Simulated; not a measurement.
# As started on an O site and H started at a bond centre in orthorhombic Pca2_1 HfO2, 97 atoms, charge 0

Aim: let the atoms about the defect relax, then read the frontier levels by PBEsol and HSE06.

All numbers are computed with an electronic-structure code (PAW, plane waves).

### Step 1. The system as built

97 atoms (32 Hf, 63 O, 1 As, 1 H); a = 10.457 Å, b = 10.035 Å, c = 10.083 Å, α = 90.00°, β = 90.00°, γ = 90.00°. All atoms were shaken off their sites by about 0.02 Å along each axis; atoms next to an added one may be pushed further to make room. Defect site 1: (0.434, 0.464, 0.555). Defect site 2: (0.475, 0.549, 0.589).

The runs, in order: (2) PBEsol relaxation at the single k point (¼, ¼, ¼), on 1 × NVIDIA GB200 with 8 threads of Arm Neoverse-V2; (3) HSE06 single point at the single k point (¼, ¼, ¼), on 1 × NVIDIA GB200 with 8 threads of Arm Neoverse-V2.

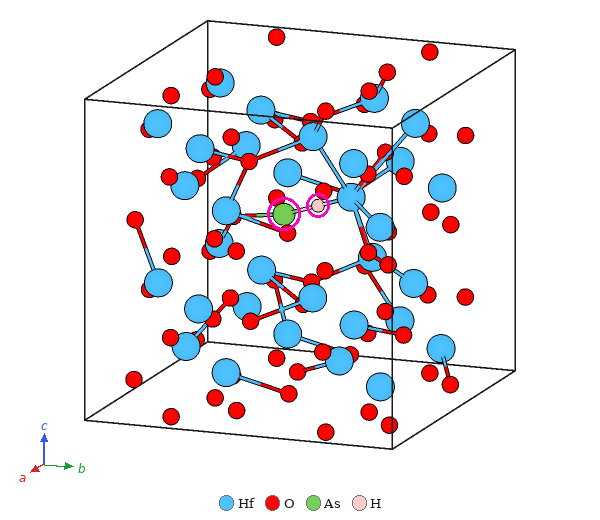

Start, viewed slightly off an axis; hafnium blue, oxygen red, arsenic green, hydrogen pink. Rings mark the defect. Atoms on faces are repeated.

### Step 2. Relaxation of the positions (PBEsol)

File in.yaml:

```yaml
crystal:
  lattice:
    - [10.456577, 0.000000, 0.000000]
    - [0.000000, 10.034553, 0.000000]
    - [0.000000, 0.000000, 10.083143]
  atoms:
    - { symbol: Hf, position: [0.014791, 0.134277, 0.125536] }
    - { symbol: Hf, position: [0.017260, 0.132105, 0.627378] }
    - { symbol: Hf, position: [0.017206, 0.631971, 0.126761] }
    - { symbol: Hf, position: [0.019311, 0.633561, 0.624029] }
    - { symbol: Hf, position: [0.515012, 0.135929, 0.123621] }
    - { symbol: Hf, position: [0.519285, 0.133454, 0.625401] }
    - { symbol: Hf, position: [0.519459, 0.635736, 0.124410] }
    - { symbol: Hf, position: [0.541979, 0.683148, 0.644243] }
    - { symbol: Hf, position: [0.479658, 0.367123, 0.373760] }
    - { symbol: Hf, position: [0.482874, 0.366166, 0.872743] }
    - { symbol: Hf, position: [0.482800, 0.862196, 0.377483] }
    - { symbol: Hf, position: [0.484578, 0.868775, 0.876994] }
    - { symbol: Hf, position: [0.983883, 0.363680, 0.375715] }
    - { symbol: Hf, position: [0.981892, 0.367972, 0.874709] }
    - { symbol: Hf, position: [0.982654, 0.868846, 0.370764] }
    - { symbol: Hf, position: [0.981839, 0.866920, 0.873326] }
    - { symbol: Hf, position: [0.262999, 0.365443, 0.121385] }
    - { symbol: Hf, position: [0.265803, 0.366660, 0.624447] }
    - { symbol: Hf, position: [0.265946, 0.864980, 0.121950] }
    - { symbol: Hf, position: [0.262929, 0.867699, 0.621511] }
    - { symbol: Hf, position: [0.765256, 0.365963, 0.124030] }
    - { symbol: Hf, position: [0.764679, 0.366347, 0.627959] }
    - { symbol: Hf, position: [0.766741, 0.868031, 0.125265] }
    - { symbol: Hf, position: [0.768564, 0.867824, 0.622667] }
    - { symbol: Hf, position: [0.231864, 0.130507, 0.374739] }
    - { symbol: Hf, position: [0.229152, 0.132214, 0.874263] }
    - { symbol: Hf, position: [0.232820, 0.628700, 0.376645] }
    - { symbol: Hf, position: [0.237103, 0.636918, 0.873601] }
    - { symbol: Hf, position: [0.734216, 0.133379, 0.375224] }
    - { symbol: Hf, position: [0.733808, 0.131157, 0.870823] }
    - { symbol: Hf, position: [0.735507, 0.635496, 0.373740] }
    - { symbol: Hf, position: [0.734303, 0.636297, 0.875837] }
    - { symbol: O, position: [0.183495, 0.036136, 0.054247] }
    - { symbol: O, position: [0.182898, 0.040115, 0.557389] }
    - { symbol: O, position: [0.185059, 0.537807, 0.053294] }
    - { symbol: O, position: [0.183861, 0.537188, 0.552946] }
    - { symbol: O, position: [0.683495, 0.033737, 0.052644] }
    - { symbol: O, position: [0.683717, 0.037799, 0.550866] }
    - { symbol: O, position: [0.685811, 0.538121, 0.054342] }
    - { symbol: O, position: [0.687799, 0.534635, 0.554754] }
    - { symbol: O, position: [0.318782, 0.464762, 0.305979] }
    - { symbol: O, position: [0.316009, 0.460849, 0.804983] }
    - { symbol: O, position: [0.317868, 0.964669, 0.304055] }
    - { symbol: O, position: [0.314701, 0.964065, 0.806325] }
    - { symbol: O, position: [0.816206, 0.465707, 0.305498] }
    - { symbol: O, position: [0.817848, 0.461637, 0.803235] }
    - { symbol: O, position: [0.816898, 0.963227, 0.307484] }
    - { symbol: O, position: [0.816563, 0.965143, 0.801994] }
    - { symbol: O, position: [0.434484, 0.466029, 0.054395] }
    - { symbol: O, position: [0.432532, 0.961844, 0.059081] }
    - { symbol: O, position: [0.437204, 0.965035, 0.558786] }
    - { symbol: O, position: [0.930876, 0.466236, 0.055457] }
    - { symbol: O, position: [0.936036, 0.467273, 0.553456] }
    - { symbol: O, position: [0.934087, 0.964294, 0.055424] }
    - { symbol: O, position: [0.938035, 0.961796, 0.555624] }
    - { symbol: O, position: [0.067564, 0.034866, 0.302252] }
    - { symbol: O, position: [0.066772, 0.033860, 0.806191] }
    - { symbol: O, position: [0.066556, 0.537246, 0.301741] }
    - { symbol: O, position: [0.066453, 0.536248, 0.804267] }
    - { symbol: O, position: [0.566952, 0.037512, 0.305183] }
    - { symbol: O, position: [0.567592, 0.036518, 0.804182] }
    - { symbol: O, position: [0.566606, 0.537339, 0.303372] }
    - { symbol: O, position: [0.567032, 0.533877, 0.806065] }
    - { symbol: O, position: [0.385689, 0.228411, 0.251330] }
    - { symbol: O, position: [0.380309, 0.228968, 0.750929] }
    - { symbol: O, position: [0.380416, 0.729406, 0.252937] }
    - { symbol: O, position: [0.386421, 0.732524, 0.750554] }
    - { symbol: O, position: [0.882267, 0.232076, 0.249622] }
    - { symbol: O, position: [0.882659, 0.228464, 0.750097] }
    - { symbol: O, position: [0.886001, 0.728005, 0.250271] }
    - { symbol: O, position: [0.879910, 0.728529, 0.749662] }
    - { symbol: O, position: [0.135729, 0.271600, 0.250177] }
    - { symbol: O, position: [0.131457, 0.270668, 0.748358] }
    - { symbol: O, position: [0.132415, 0.768487, 0.247776] }
    - { symbol: O, position: [0.134403, 0.772416, 0.750923] }
    - { symbol: O, position: [0.632513, 0.269553, 0.249994] }
    - { symbol: O, position: [0.631138, 0.270180, 0.753895] }
    - { symbol: O, position: [0.632694, 0.773088, 0.250359] }
    - { symbol: O, position: [0.629612, 0.772552, 0.746042] }
    - { symbol: O, position: [0.117137, 0.271300, 0.501077] }
    - { symbol: O, position: [0.117597, 0.271083, 0.002182] }
    - { symbol: O, position: [0.114894, 0.771127, 0.501303] }
    - { symbol: O, position: [0.115873, 0.768423, 0.000022] }
    - { symbol: O, position: [0.617721, 0.269230, 0.496072] }
    - { symbol: O, position: [0.615498, 0.270510, 0.000190] }
    - { symbol: O, position: [0.616051, 0.769042, 0.497689] }
    - { symbol: O, position: [0.618020, 0.772010, 0.001558] }
    - { symbol: O, position: [0.361964, 0.228335, 0.499904] }
    - { symbol: O, position: [0.369482, 0.229100, 0.004839] }
    - { symbol: O, position: [0.368203, 0.734883, 0.499004] }
    - { symbol: O, position: [0.366794, 0.730785, 0.994990] }
    - { symbol: O, position: [0.869950, 0.230969, 0.499593] }
    - { symbol: O, position: [0.865166, 0.227126, 0.998899] }
    - { symbol: O, position: [0.869685, 0.728941, 0.499641] }
    - { symbol: O, position: [0.867777, 0.730865, 0.996413] }
    - { symbol: As, position: [0.407178, 0.410818, 0.533825] }
    - { symbol: H, position: [0.473649, 0.548074, 0.589109] }
  symmetry: { detect: false }
kpoints:
  mp_grid: { grid: [1, 1, 1], shift: [0.25, 0.25, 0.25] }
hamiltonian:
  xc: pbesol
scf:
  occupations: { method: fermi_dirac, width: 0.01 }
relax:
  f_tol: 0.03
  max_steps: 80
  escape_saddle: false
  adjacent_minimum: "off"
output:
  forces: true
  eigenvalues: true
  populations: true
```

Command:

```bash
> dft run in.yaml --threads 8 --pin off --max-ram 118750MiB --runs-dir r --events-out ev --progress --plain --backend cuda --devices 0, --max-vram 170GiB
```

Only the run's report was kept, not its log:

| item | value |
| --- | --- |
| plane waves | 20751 |
| k points | 1 |
| bands | 736 |
| electrons | 1226 |
| SCF iterations of the last step | 6 |
| free energy (eV) | -539468.7078 |
| E at zero smearing (eV) | -539468.7078 |
| Fermi energy (eV) | 17.984 |
| largest force (eV/Å) | 0.025 on atom 96 |

It took 18 s on 1 × NVIDIA GB200 with 8 threads of Arm Neoverse-V2, shared host; peak host memory 2.1 GiB.

Recorded steps of the relaxation:

| accepted step | energy change (eV) | largest force component (eV/Å) | SCF cycles |
| --- | --- | --- | --- |
| 1 | 0.000 | 29.842 | 7 |
| 2 | -13.507 | 9.633 | 7 |
| 3 | -18.187 | 2.727 | 7 |
| 4 | -19.724 | 1.610 | 6 |
| 5 | -20.580 | 2.090 | 5 |
| 6 | -21.218 | 1.861 | 5 |
| 7 | -21.820 | 1.516 | 5 |
| 8 | -22.373 | 1.039 | 5 |
| 9 | -22.735 | 0.596 | 5 |
| 10 | -22.893 | 0.412 | 5 |
| 11 | -22.930 | 0.568 | 6 |
| 12 | -22.935 | 0.264 | 5 |
| 13 | -22.958 | 0.108 | 5 |
| 14 | -22.961 | 0.057 | 5 |
| 15 | -22.962 | 0.018 | 6 |

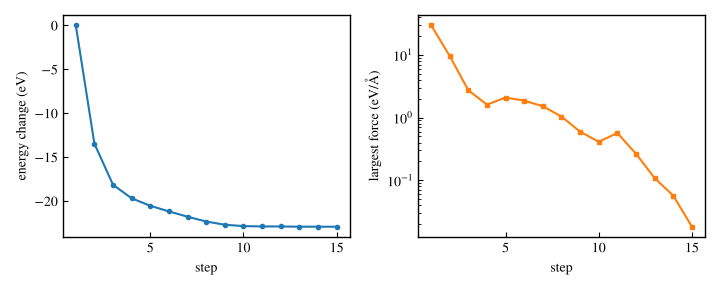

Energy and largest force component along the relaxation.

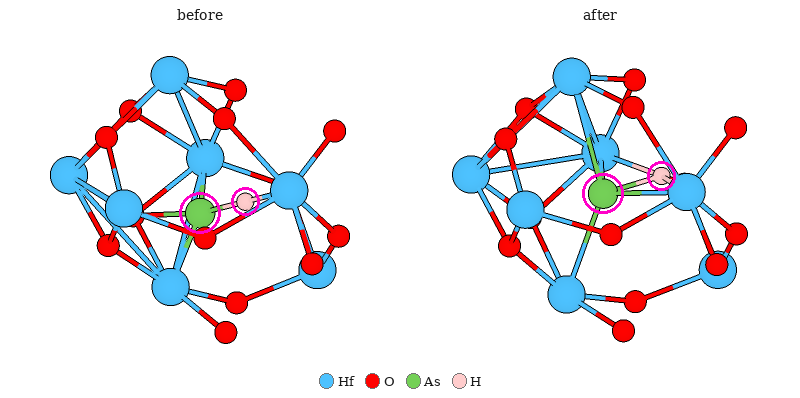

The atoms within about 4 Å of the defect, before and after. The placed atom is ringed.

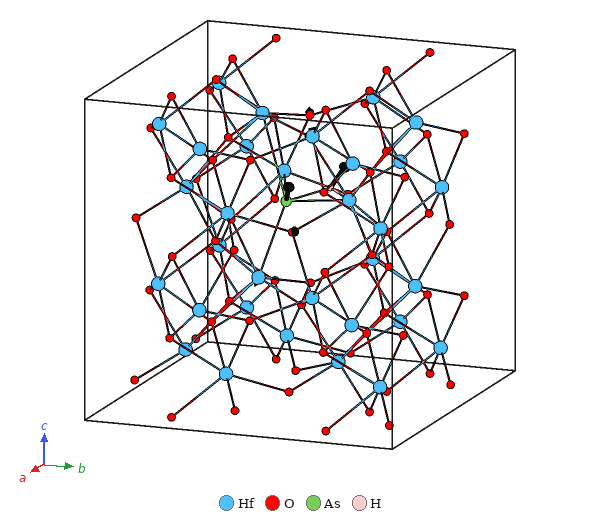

The relaxed cell; black arrows show the larger shifts of the atoms, drawn 1.4 times longer.

Distances from the placed atom As96:

| atom | before (Å) | after (Å) | own shift (Å) |
| --- | --- | --- | --- |
| H97 | 1.640 | 1.541 | 1.221 |
| Hf8 | 3.270 | 2.423 | 0.202 |
| Hf18 | 1.794 | 2.512 | 0.251 |
| O84 | 2.648 | 2.529 | 0.067 |
| Hf9 | 1.836 | 2.576 | 0.242 |
| O88 | 1.922 | 2.676 | 0.111 |
| O40 | 3.194 | 2.693 | 0.267 |
| O63 | 3.443 | 2.808 | 0.307 |

Top filled level 16.512 eV, lowest empty level 19.456 eV: 2.94 eV apart at the single k point (¼, ¼, ¼). This point lies off Γ, so the spacing can exceed the gap by much.

### Step 3. HSE06 single point

File in.yaml:

```yaml
crystal:
  lattice:
    - [10.456577, 0.000000, 0.000000]
    - [0.000000, 10.034553, 0.000000]
    - [0.000000, 0.000000, 10.083143]
  atoms:
    - { symbol: Hf, position: [0.016177, 0.133829, 0.123051] }
    - { symbol: Hf, position: [0.011668, 0.131715, 0.624143] }
    - { symbol: Hf, position: [0.017513, 0.633359, 0.123924] }
    - { symbol: Hf, position: [0.018597, 0.633878, 0.622896] }
    - { symbol: Hf, position: [0.518916, 0.135769, 0.114994] }
    - { symbol: Hf, position: [0.514866, 0.137133, 0.621209] }
    - { symbol: Hf, position: [0.519196, 0.632414, 0.121688] }
    - { symbol: Hf, position: [0.530789, 0.672432, 0.631941] }
    - { symbol: Hf, position: [0.484234, 0.359137, 0.351599] }
    - { symbol: Hf, position: [0.481159, 0.370641, 0.863825] }
    - { symbol: Hf, position: [0.484291, 0.868319, 0.370141] }
    - { symbol: Hf, position: [0.484181, 0.871432, 0.880010] }
    - { symbol: Hf, position: [0.983507, 0.366246, 0.371860] }
    - { symbol: Hf, position: [0.981726, 0.367159, 0.873906] }
    - { symbol: Hf, position: [0.986846, 0.862673, 0.370992] }
    - { symbol: Hf, position: [0.985002, 0.865011, 0.873862] }
    - { symbol: Hf, position: [0.266864, 0.364369, 0.116948] }
    - { symbol: Hf, position: [0.249365, 0.348381, 0.625062] }
    - { symbol: Hf, position: [0.266780, 0.863897, 0.124147] }
    - { symbol: Hf, position: [0.266955, 0.868371, 0.624867] }
    - { symbol: Hf, position: [0.767514, 0.366605, 0.120927] }
    - { symbol: Hf, position: [0.767677, 0.371400, 0.621342] }
    - { symbol: Hf, position: [0.766768, 0.867048, 0.124481] }
    - { symbol: Hf, position: [0.774868, 0.871821, 0.620801] }
    - { symbol: Hf, position: [0.231738, 0.131010, 0.369080] }
    - { symbol: Hf, position: [0.232398, 0.130468, 0.875092] }
    - { symbol: Hf, position: [0.236598, 0.631486, 0.373405] }
    - { symbol: Hf, position: [0.234500, 0.632239, 0.876058] }
    - { symbol: Hf, position: [0.734649, 0.133050, 0.372348] }
    - { symbol: Hf, position: [0.733642, 0.135966, 0.870194] }
    - { symbol: Hf, position: [0.736276, 0.634007, 0.373672] }
    - { symbol: Hf, position: [0.736436, 0.635238, 0.877262] }
    - { symbol: O, position: [0.185156, 0.035540, 0.058167] }
    - { symbol: O, position: [0.184207, 0.036195, 0.556304] }
    - { symbol: O, position: [0.184622, 0.537663, 0.058222] }
    - { symbol: O, position: [0.183484, 0.528527, 0.552443] }
    - { symbol: O, position: [0.685113, 0.036498, 0.051912] }
    - { symbol: O, position: [0.686446, 0.041620, 0.557573] }
    - { symbol: O, position: [0.691139, 0.540665, 0.061292] }
    - { symbol: O, position: [0.701697, 0.555326, 0.563067] }
    - { symbol: O, position: [0.317485, 0.461163, 0.302940] }
    - { symbol: O, position: [0.303218, 0.453542, 0.820225] }
    - { symbol: O, position: [0.315008, 0.960213, 0.307178] }
    - { symbol: O, position: [0.313167, 0.959387, 0.811412] }
    - { symbol: O, position: [0.816649, 0.462555, 0.306891] }
    - { symbol: O, position: [0.814036, 0.464023, 0.806845] }
    - { symbol: O, position: [0.816778, 0.962484, 0.306140] }
    - { symbol: O, position: [0.821306, 0.969182, 0.801088] }
    - { symbol: O, position: [0.436836, 0.460546, 0.058444] }
    - { symbol: O, position: [0.434235, 0.963233, 0.058946] }
    - { symbol: O, position: [0.438067, 0.961699, 0.559238] }
    - { symbol: O, position: [0.936108, 0.463244, 0.055836] }
    - { symbol: O, position: [0.938547, 0.461149, 0.556476] }
    - { symbol: O, position: [0.934520, 0.964228, 0.054547] }
    - { symbol: O, position: [0.937596, 0.964047, 0.549994] }
    - { symbol: O, position: [0.064722, 0.034753, 0.302864] }
    - { symbol: O, position: [0.066252, 0.032917, 0.803202] }
    - { symbol: O, position: [0.066779, 0.536940, 0.306119] }
    - { symbol: O, position: [0.063968, 0.536737, 0.805831] }
    - { symbol: O, position: [0.565769, 0.037833, 0.303062] }
    - { symbol: O, position: [0.563340, 0.040624, 0.807514] }
    - { symbol: O, position: [0.570051, 0.533114, 0.302581] }
    - { symbol: O, position: [0.564132, 0.554260, 0.828602] }
    - { symbol: O, position: [0.378750, 0.222179, 0.239176] }
    - { symbol: O, position: [0.370812, 0.215093, 0.746837] }
    - { symbol: O, position: [0.384330, 0.727419, 0.249515] }
    - { symbol: O, position: [0.385219, 0.734631, 0.753178] }
    - { symbol: O, position: [0.882679, 0.229429, 0.248071] }
    - { symbol: O, position: [0.880616, 0.232964, 0.747231] }
    - { symbol: O, position: [0.883400, 0.728978, 0.248441] }
    - { symbol: O, position: [0.885284, 0.731813, 0.748082] }
    - { symbol: O, position: [0.132543, 0.271910, 0.248153] }
    - { symbol: O, position: [0.123827, 0.265726, 0.752421] }
    - { symbol: O, position: [0.134366, 0.768323, 0.249294] }
    - { symbol: O, position: [0.135088, 0.767463, 0.748589] }
    - { symbol: O, position: [0.634418, 0.266391, 0.241381] }
    - { symbol: O, position: [0.633931, 0.269704, 0.745470] }
    - { symbol: O, position: [0.632566, 0.769967, 0.250101] }
    - { symbol: O, position: [0.641427, 0.784798, 0.755669] }
    - { symbol: O, position: [0.112459, 0.263246, 0.497201] }
    - { symbol: O, position: [0.117463, 0.269524, 0.998848] }
    - { symbol: O, position: [0.122512, 0.768748, 0.498854] }
    - { symbol: O, position: [0.118414, 0.769974, 0.999486] }
    - { symbol: O, position: [0.618699, 0.272895, 0.490659] }
    - { symbol: O, position: [0.619228, 0.275241, 0.993086] }
    - { symbol: O, position: [0.628240, 0.785387, 0.495332] }
    - { symbol: O, position: [0.619504, 0.773894, 0.002582] }
    - { symbol: O, position: [0.364358, 0.222412, 0.490937] }
    - { symbol: O, position: [0.370858, 0.229370, 0.993093] }
    - { symbol: O, position: [0.372453, 0.731469, 0.500079] }
    - { symbol: O, position: [0.368149, 0.728867, 0.001083] }
    - { symbol: O, position: [0.866224, 0.230708, 0.498198] }
    - { symbol: O, position: [0.867938, 0.229550, 0.997774] }
    - { symbol: O, position: [0.875244, 0.731000, 0.496831] }
    - { symbol: O, position: [0.869473, 0.731497, 0.000366] }
    - { symbol: As, position: [0.469624, 0.442899, 0.592657] }
    - { symbol: H, position: [0.360016, 0.542714, 0.616352] }
  symmetry: { detect: false }
kpoints:
  mp_grid: { grid: [1, 1, 1], shift: [0.25, 0.25, 0.25] }
hamiltonian:
  xc: hse06
scf:
  occupations: { method: fermi_dirac, width: 0.01 }
output:
  forces: true
  eigenvalues: true
  populations: true
  eigenstates: { kpoints: [[0.25, 0.25, 0.25]], e_range: [-6.0, 6.0], localisation: true }
```

Command:

```bash
> dft run in.yaml --threads 8 --pin off --max-ram 118750MiB --runs-dir r --events-out ev --progress --plain --backend cuda --devices 0, --max-vram 170GiB
```

The log of this run was not kept. Its report gave:

| item | value |
| --- | --- |
| plane waves | 20751 |
| k points | 1 |
| bands | 736 |
| electrons | 1226 |
| SCF iterations | 23 |
| outer exchange loops | 3 |
| free energy (eV) | -543875.8033 |
| E at zero smearing (eV) | -543875.8033 |
| Fermi energy (eV) | 18.073 |
| largest force (eV/Å) | 0.472 on atom 96 |

Wall time 52 s (1 × NVIDIA GB200 with 8 threads of Arm Neoverse-V2, shared host); peak host memory 5 GiB.

At the single k point (¼, ¼, ¼) the filled levels end at 15.965 eV and the empty ones begin at 20.181 eV, a spacing of 4.22 eV. This point lies off Γ, so the spacing can exceed the gap by much.

Frontier states and how far they spread:

| level (eV) | spin | filling | atoms sharing it | main element | its share | largest atom |
| --- | --- | --- | --- | --- | --- | --- |
| -0.26 | both | 2.00 | 5.4 | As | 0.40 | As96 (0.40) |
| 0.00 | both | 2.00 | 6.0 | O | 0.38 | As96 (0.36) |
| 4.22 | both | 0.00 | 18.7 | Hf | 0.54 | Hf8 (0.18) |
| 4.39 | both | 0.00 | 59.3 | Hf | 0.60 | – |
| 4.48 | both | 0.00 | 59.1 | Hf | 0.60 | – |
| 4.53 | both | 0.00 | 48.3 | Hf | 0.61 | – |
| 4.57 | both | 0.00 | 58.0 | Hf | 0.60 | – |
| 4.60 | both | 0.00 | 52.5 | Hf | 0.60 | – |

On these atoms HSE06 leaves forces up to 0.47 eV/Å (on As96), as they were relaxed at another level of theory (and may have been on other k points).

### Step 4. What came out

| level | time | top filled to lowest empty (eV) |
| --- | --- | --- |
| PBEsol, relaxation | 18 s (GPU) | 2.94 |
| HSE06 | 52 s (GPU) | 4.22 |

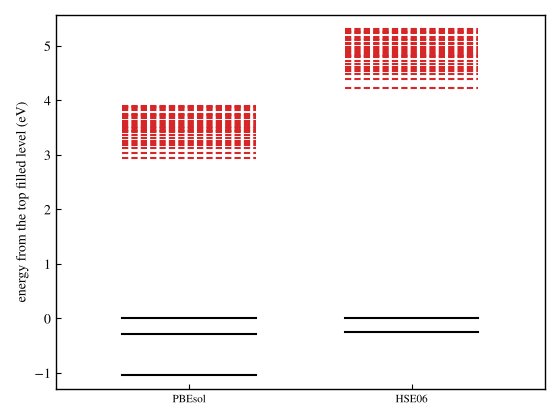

Levels near the gap by PBEsol, HSE06: filled black, empty red and dashed.

| quantity | value |
| --- | --- |
| relaxation | 15 recorded steps, 22.96 eV gained |
| largest shift | 1.23 Å (H97) |

**Reading.** The relaxation lowers the energy by 22.96 eV; the largest shift is 1.23 Å (H97). A shift this large means that the defect left the place where it started, so the values belong to the end structure, not to the one named. At the same k points, PBEsol gives a spacing 1.27 eV smaller than the 4.22 eV of HSE06. In a defect cell this spacing can involve defect levels, so it need not be the gap. No spin–orbit coupling is included; with elements this heavy it would shift the edges.
